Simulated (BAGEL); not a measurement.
# CH5BrSi (SMILES C[SiH2]Br): B3LYP/cc-pVDZ (density fitting with qzvpp-jkfit)

What is the energy change on altering one bond length of CH5BrSi at B3LYP/cc-pVDZ (density fitting with qzvpp-jkfit)? 

The results are computed with BAGEL 1.2.2.

6 further runs of the same task are left out: 3 that didn't finish, 3 set aside as unsound or not needed.

### Step 1. The molecule

CH5BrSi has 8 atoms, charge 0, and is taken as a singlet. SMILES: `C[SiH2]Br`. Geometry: relaxed at PBE0-D4/def2-TZVP.

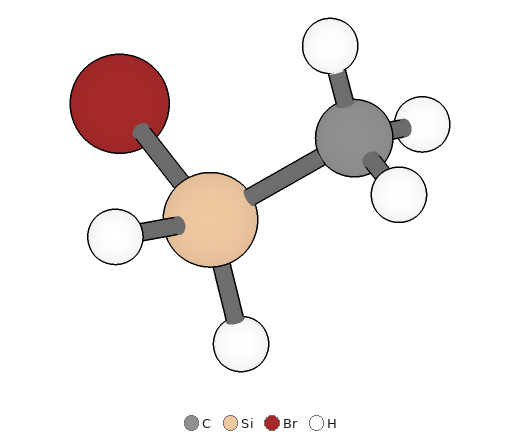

Viewed from a chosen angle; carbon grey, silicon light orange, bromine red, hydrogen white.

### Step 2. The energy at B3LYP/cc-pVDZ (density fitting with qzvpp-jkfit)

input.json reads:

```json
{ "bagel": [

{
  "title": "molecule",
  "basis": "cc-pvdz.json",
  "df_basis": "qzvpp-jkfit",
  "angstrom": true,
  "geometry": [
    { "atom": "C", "xyz": [      -0.636100,       0.768700,      -0.155100 ] },
    { "atom": "Si", "xyz": [       0.491300,      -0.703900,      -0.042700 ] },
    { "atom": "Br", "xyz": [       1.611200,      -0.645500,       1.883500 ] },
    { "atom": "H", "xyz": [      -1.187100,       0.744000,      -1.099600 ] },
    { "atom": "H", "xyz": [      -0.063700,       1.697300,      -0.112300 ] },
    { "atom": "H", "xyz": [      -1.355900,       0.767500,       0.665700 ] },
    { "atom": "H", "xyz": [       1.499400,      -0.707000,      -1.130400 ] },
    { "atom": "H", "xyz": [      -0.266900,      -1.978200,      -0.065000 ] }
  ]
},

{
  "title": "ks",
  "xc_func": "b3lyp"
},

{
  "title": "print",
  "file": "orbitals.molden",
  "orbitals": true
}

]}
```

The basis set cc-pVDZ is read from a file made from the Basis Set Exchange's data (not shown).

The run is started by

```console
$ BAGEL_NUM_THREADS=1 BAGEL input.json > input.out
```

The program printed:

```text
* using 1 threads per process

  ===============================================================
  ===============================================================

  *** Geometry ***

  { "atom" : "C", "xyz" : [     -1.202055,      1.452632,     -0.293097 ] },
  { "atom" : "Si", "xyz" : [      0.928422,     -1.330178,     -0.080691 ] },
  { "atom" : "Br", "xyz" : [      3.044727,     -1.219818,      3.559299 ] },
  { "atom" : "H", "xyz" : [     -2.243294,      1.405956,     -2.077943 ] },
  { "atom" : "H", "xyz" : [     -0.120376,      3.207432,     -0.212216 ] },
  { "atom" : "H", "xyz" : [     -2.562280,      1.450365,      1.257991 ] },
  { "atom" : "H", "xyz" : [      2.833455,     -1.336036,     -2.136146 ] },
  { "atom" : "H", "xyz" : [     -0.504368,     -3.738256,     -0.122832 ] },

  Number of auxiliary basis functions:      559

  Since a DF basis is specified, we compute 2- and 3-index integrals:
    o Being stored without compression. Storage requirement is 0.032 GB

  Number of basis functions:       84
  Number of electrons      :       60

    * METHOD: MOLECULE                             0.34

  *** Kohn-Sham DFT ***

    * Removing 13915 points whose weight is below 1.00e-10
    * Grid points: 105333

  === Nuclear Repulsion ===
   232.7167561413

       - DIIS with orbital gradients will be used.

  === KS iteration (b3lyp / cc-pvdz.json) ===
      0      -2856.86556899          0.05950533           0.49
      1      -2511.50302255          0.23347027           0.48
      2      -2769.53988232          0.09900676           0.49
      3      -2832.75414806          0.18270672           0.49
      4      -2879.70769308          0.10652339           0.47
      5      -2887.44016500          0.08917575           0.47
      6      -2885.58139037          0.10847301           0.47
      7      -2881.82597102          0.11585884           0.49
      8      -2856.64320714          0.05589547           0.47
      9      -2724.94793932          0.22172671           0.48
[... 65 lines of this table left out ...]
     75      -2904.83080405          0.00000062           0.48
     76      -2904.83080405          0.00000011           0.49
     77      -2904.83080405          0.00000002           0.50
     78      -2904.83080405          0.00000001           0.48
    * SCF iteration converged.

    * Permanent dipole moment:
           (    0.515110,    -0.269145,     0.532694) a.u.

    * METHOD: KS                                  38.75

    * METHOD: PRINT                                0.01

  ===============================================================
```

Wall time 39 s (1 thread of Intel Xeon 6975P-C (Granite Rapids), shared host); peak memory 0.47 GiB.

### Step 3. The distorted shape

calc.json reads:

```json
{ "bagel" : [

{
  "title" : "molecule",
  "basis" : "cc-pvdz.json",
  "df_basis" : "qzvpp-jkfit",
  "angstrom" : true,
  "geometry" : [
    { "atom" : "C", "xyz" : [      -0.938507,       0.769630,       0.171185 ] },
    { "atom" : "Si", "xyz" : [       0.188893,      -0.702970,       0.283585 ] },
    { "atom" : "Br", "xyz" : [       1.308793,      -0.644570,       2.209785 ] },
    { "atom" : "H", "xyz" : [      -1.489507,       0.744930,      -0.773315 ] },
    { "atom" : "H", "xyz" : [      -0.366107,       1.698230,       0.213985 ] },
    { "atom" : "H", "xyz" : [      -1.658307,       0.768430,       0.991985 ] },
    { "atom" : "H", "xyz" : [       1.499400,      -0.707000,      -1.130400 ] },
    { "atom" : "H", "xyz" : [      -0.569307,      -1.977270,       0.261285 ] }
  ]
},

{ "title" : "ks", "xc_func" : "b3lyp" },

{ "title" : "print", "file" : "orbitals.molden", "orbitals" : true }

]}
```

The basis set cc-pVDZ is read from a file made from the Basis Set Exchange's data (not shown).

The run is started by

```console
$ BAGEL_NUM_THREADS=1 BAGEL calc.json > calc.out
```

The program printed:

```text
* using 1 threads per process

  ===============================================================
  ===============================================================

  *** Geometry ***

  { "atom" : "C", "xyz" : [     -1.773521,      1.454390,      0.323493 ] },
  { "atom" : "Si", "xyz" : [      0.356956,     -1.328421,      0.535898 ] },
  { "atom" : "Br", "xyz" : [      2.473260,     -1.218061,      4.175888 ] },
  { "atom" : "H", "xyz" : [     -2.814760,      1.407714,     -1.461354 ] },
  { "atom" : "H", "xyz" : [     -0.691842,      3.209190,      0.404373 ] },
  { "atom" : "H", "xyz" : [     -3.133746,      1.452122,      1.874580 ] },
  { "atom" : "H", "xyz" : [      2.833455,     -1.336036,     -2.136146 ] },
  { "atom" : "H", "xyz" : [     -1.075834,     -3.736499,      0.493757 ] },

  Number of auxiliary basis functions:      559

  Since a DF basis is specified, we compute 2- and 3-index integrals:
    o Being stored without compression. Storage requirement is 0.032 GB

  Number of basis functions:       84
  Number of electrons      :       60

    * METHOD: MOLECULE                             0.35

  *** Kohn-Sham DFT ***

    * Removing 13561 points whose weight is below 1.00e-10
    * Grid points: 105687

  === Nuclear Repulsion ===
   230.7543605149

       - DIIS with orbital gradients will be used.

  === KS iteration (b3lyp / cc-pvdz.json) ===
      0      -2857.13980734          0.05786095           0.51
      1      -2510.53657926          0.23632665           0.49
      2      -2770.25865917          0.09416900           0.50
      3      -2721.32226081          0.21880203           0.51
      4      -2876.72458867          0.11078050           0.51
      5      -2886.52454787          0.09043352           0.55
      6      -2883.76317641          0.10792362           0.57
      7      -2881.49079587          0.11563773           0.50
      8      -2856.47874599          0.05480899           0.48
      9      -2723.00995258          0.22138543           0.47
[... 19 lines of this table left out ...]
     29      -2904.79668469          0.00000011           0.52
     30      -2904.79668469          0.00000003           0.49
     31      -2904.79668469          0.00000001           0.45
     32      -2904.79668469          0.00000000           0.49
    * SCF iteration converged.

    * Permanent dipole moment:
           (    0.696726,    -0.292686,     0.282512) a.u.

    * METHOD: KS                                  17.11

    * METHOD: PRINT                                0.01

  ===============================================================
```

It took 18 s on 1 thread of Intel Xeon 6975P-C (Granite Rapids), shared host; peak memory 0.47 GiB.

### Step 4. What came out

Level: B3LYP/cc-pVDZ (density fitting with qzvpp-jkfit).

| quantity | value |
| --- | --- |
| first shape: total energy | -2904.83080 Eh |
| first shape: dipole moment | 2.00 D |
| first shape: HOMO energy | -7.80 eV |
| first shape: LUMO energy | 0.20 eV |
| first shape: HOMO–LUMO gap | 8.01 eV |
| distorted shape: total energy | -2904.79668 Eh |
| distorted shape: dipole moment | 2.05 D |
| distorted shape: HOMO energy | -7.66 eV |
| distorted shape: LUMO energy | -0.39 eV |
| distorted shape: HOMO–LUMO gap | 7.27 eV |
| energy change with the Si2–H7 bond stretched from 1.483 to 1.928 Å | 0.928 eV |

In words: With the Si2–H7 bond stretched from 1.483 to 1.928 Å the energy rises by 0.93 eV (89.6 kJ/mol). The first shape isn't relaxed at this level, so the change isn't measured from a minimum.
